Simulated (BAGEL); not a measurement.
# C3H4ClF (SMILES F[C@@H]1C[C@@H]1Cl): HF/cc-pVDZ (density fitting with qzvpp-jkfit)

What is the energy change on altering one bond length of C3H4ClF at HF/cc-pVDZ (density fitting with qzvpp-jkfit)? 

The calculation is run with BAGEL 1.2.2.

6 further runs of the same task are left out: 6 that didn't finish.

## Step 1: The molecule

C3H4ClF has 9 atoms, charge 0, and is taken as a singlet. SMILES: `F[C@@H]1C[C@@H]1Cl`. The coordinates come from a GFN2-xTB relaxation.

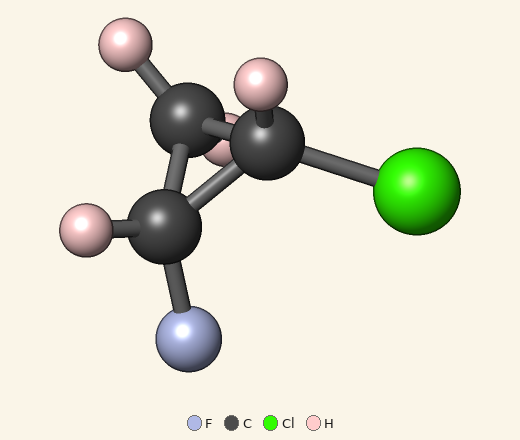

Viewed from a chosen angle; fluorine light blue, carbon dark grey, chlorine green, hydrogen pink.

## Step 2: A single-point energy at HF/cc-pVDZ (density fitting with qzvpp-jkfit)

job.json

```json
{ "bagel": [

{
  "title": "molecule",
  "basis": "cc-pvdz.json",
  "df_basis": "qzvpp-jkfit",
  "angstrom": "true",
  "geometry": [
    { "atom": "F", "xyz": [    0.843200,    0.672680,   -1.583860 ] },
    { "atom": "C", "xyz": [    0.715220,    0.417450,   -0.258400 ] },
    { "atom": "C", "xyz": [    0.111740,   -0.888420,    0.152040 ] },
    { "atom": "C", "xyz": [   -0.654720,    0.387410,    0.349100 ] },
    { "atom": "Cl", "xyz": [   -2.057130,    0.700270,   -0.659550 ] },
    { "atom": "H", "xyz": [    1.541720,    0.859190,    0.286870 ] },
    { "atom": "H", "xyz": [   -0.218060,   -1.535630,   -0.645680 ] },
    { "atom": "H", "xyz": [    0.505600,   -1.401180,    1.015370 ] },
    { "atom": "H", "xyz": [   -0.787580,    0.788240,    1.344110 ] }
  ]
},
{
  "title": "hf"
},
{
  "title": "print",
  "file": "orbitals.molden",
  "orbitals": "true"
}

]}
```

The basis set cc-pVDZ is read from a file made from the Basis Set Exchange's data (not shown).

Command:

```sh
$ BAGEL_NUM_THREADS=1 BAGEL job.json > job.out
```

Log:

```text
* using 1 threads per process

  ===============================================================
  ===============================================================

  *** Geometry ***

  { "atom" : "F", "xyz" : [      1.593417,      1.271181,     -2.993062 ] },
  { "atom" : "C", "xyz" : [      1.351570,      0.788866,     -0.488305 ] },
  { "atom" : "C", "xyz" : [      0.211158,     -1.678870,      0.287314 ] },
  { "atom" : "C", "xyz" : [     -1.237241,      0.732099,      0.659703 ] },
  { "atom" : "Cl", "xyz" : [     -3.887412,      1.323319,     -1.246369 ] },
  { "atom" : "H", "xyz" : [      2.913429,      1.623634,      0.542106 ] },
  { "atom" : "H", "xyz" : [     -0.412074,     -2.901920,     -1.220158 ] },
  { "atom" : "H", "xyz" : [      0.955446,     -2.647846,      1.918771 ] },
  { "atom" : "H", "xyz" : [     -1.488311,      1.489558,      2.540000 ] },

  Number of auxiliary basis functions:      502

  Since a DF basis is specified, we compute 2- and 3-index integrals:
    o Being stored without compression. Storage requirement is 0.035 GB

  Number of basis functions:       94
  Number of electrons      :       48

    * METHOD: MOLECULE                             0.45

  *** RHF ***

  === Nuclear Repulsion ===
   221.3820940968

      * DIIS with orbital gradients will be used.

  === RHF iteration (cc-pvdz.json) ===
      0       -674.68953861          0.01156124           0.12
      1       -674.80675199          0.00569937           0.12
      2       -674.83215600          0.00150407           0.12
      3       -674.83449494          0.00046460           0.12
      4       -674.83462485          0.00008032           0.12
      5       -674.83463307          0.00002621           0.12
      6       -674.83463403          0.00000927           0.12
      7       -674.83463416          0.00000305           0.12
      8       -674.83463417          0.00000097           0.12
      9       -674.83463417          0.00000044           0.12
     10       -674.83463417          0.00000020           0.12
     11       -674.83463417          0.00000007           0.12
     12       -674.83463417          0.00000003           0.12
     13       -674.83463417          0.00000001           0.12
     14       -674.83463417          0.00000000           0.12
    * SCF iteration converged.

    * Permanent dipole moment:
           (   -0.520407,     0.357765,    -1.037013) a.u.

    * METHOD: HF                                   2.07

    * METHOD: PRINT                                0.04

  ===============================================================
```

Wall time 2.7 s (1 thread of Arm Neoverse N1, shared host); peak memory 0.14 GiB.

## Step 3: The distorted shape at the same level

hf.json

```json
{ "bagel" : [

{
  "title" : "molecule",
  "basis" : "cc-pvdz.json",
  "df_basis" : "qzvpp-jkfit",
  "angstrom" : true,
  "geometry" : [
    { "atom" : "F", "xyz" : [    1.544367,    0.516259,   -1.079563 ] },
    { "atom" : "C", "xyz" : [    1.416387,    0.261029,    0.245897 ] },
    { "atom" : "C", "xyz" : [    0.812907,   -1.044841,    0.656337 ] },
    { "atom" : "C", "xyz" : [    0.046447,    0.230989,    0.853397 ] },
    { "atom" : "Cl", "xyz" : [   -2.057130,    0.700270,   -0.659550 ] },
    { "atom" : "H", "xyz" : [    2.242887,    0.702769,    0.791167 ] },
    { "atom" : "H", "xyz" : [    0.483107,   -1.692051,   -0.141383 ] },
    { "atom" : "H", "xyz" : [    1.206767,   -1.557601,    1.519667 ] },
    { "atom" : "H", "xyz" : [   -0.086413,    0.631819,    1.848407 ] }
  ]
},
{ "title" : "hf" },
{ "title" : "print", "file" : "orbitals.molden", "orbitals" : true }

]}
```

The basis set cc-pVDZ is read from a file made from the Basis Set Exchange's data (not shown).

Command:

```sh
$ BAGEL_NUM_THREADS=1 BAGEL hf.json > hf.out
```

Log:

```text
* using 1 threads per process

  ===============================================================
  ===============================================================

  *** Geometry ***

  { "atom" : "F", "xyz" : [      2.918431,      0.975588,     -2.040078 ] },
  { "atom" : "C", "xyz" : [      2.676584,      0.493273,      0.464678 ] },
  { "atom" : "C", "xyz" : [      1.536172,     -1.974463,      1.240297 ] },
  { "atom" : "C", "xyz" : [      0.087772,      0.436506,      1.612687 ] },
  { "atom" : "Cl", "xyz" : [     -3.887412,      1.323319,     -1.246369 ] },
  { "atom" : "H", "xyz" : [      4.238442,      1.328041,      1.495089 ] },
  { "atom" : "H", "xyz" : [      0.912940,     -3.197513,     -0.267175 ] },
  { "atom" : "H", "xyz" : [      2.280459,     -2.943439,      2.871754 ] },
  { "atom" : "H", "xyz" : [     -0.163297,      1.193965,      3.492983 ] },

  Number of auxiliary basis functions:      502

  Since a DF basis is specified, we compute 2- and 3-index integrals:
    o Being stored without compression. Storage requirement is 0.035 GB

  Number of basis functions:       94
  Number of electrons      :       48

    * METHOD: MOLECULE                             0.50

  *** RHF ***

  === Nuclear Repulsion ===
   195.9383432859

      * DIIS with orbital gradients will be used.

  === RHF iteration (cc-pvdz.json) ===
      0       -674.52030268          0.01232475           0.14
      1       -674.65817917          0.00876031           0.14
      2       -674.72017286          0.00200263           0.13
      3       -674.72406044          0.00074503           0.13
      4       -674.72452288          0.00016868           0.14
      5       -674.72457358          0.00008353           0.13
      6       -674.72458472          0.00003864           0.13
      7       -674.72458859          0.00001743           0.13
      8       -674.72458958          0.00000877           0.13
      9       -674.72458979          0.00000351           0.14
     10       -674.72458983          0.00000147           0.13
     11       -674.72458983          0.00000064           0.13
     12       -674.72458983          0.00000036           0.13
     13       -674.72458983          0.00000020           0.13
     14       -674.72458983          0.00000011           0.13
     15       -674.72458983          0.00000006           0.13
     16       -674.72458983          0.00000002           0.13
     17       -674.72458983          0.00000001           0.13
     18       -674.72458983          0.00000001           0.13
    * SCF iteration converged.

    * Permanent dipole moment:
           (   -1.829744,     0.771127,    -1.708577) a.u.

    * METHOD: HF                                   2.83

    * METHOD: PRINT                                0.04

  ===============================================================
```

Run time: 3.6 s. Hardware: 1 thread of Arm Neoverse N1, shared host; peak memory 0.14 GiB.

## Step 4: Results

Level: HF/cc-pVDZ (density fitting with qzvpp-jkfit).

```
                                                          quantity          value
                                         first shape: total energy  -674.83463 Eh
                                        first shape: dipole moment         3.09 D
                                          first shape: HOMO energy      -11.10 eV
                                          first shape: LUMO energy        4.59 eV
                                        first shape: HOMO–LUMO gap       15.69 eV
                                     distorted shape: total energy  -674.72459 Eh
                                    distorted shape: dipole moment         6.66 D
                                      distorted shape: HOMO energy      -10.83 eV
                                      distorted shape: LUMO energy       -0.54 eV
                                    distorted shape: HOMO–LUMO gap       10.30 eV
energy change with the C4–Cl5 bond stretched from 1.756 to 2.633 Å       2.994 eV
```

What this shows: One bond (distorted shape) is far stretched, which a spin-restricted single reference describes badly; a broken-symmetry solution may lie lower. With the C4–Cl5 bond stretched from 1.756 to 2.633 Å the energy rises by 2.99 eV (69 kcal/mol). The first shape isn't relaxed at this level, so the change isn't measured from a minimum. A restricted reference can't describe the breaking bond well at this length.
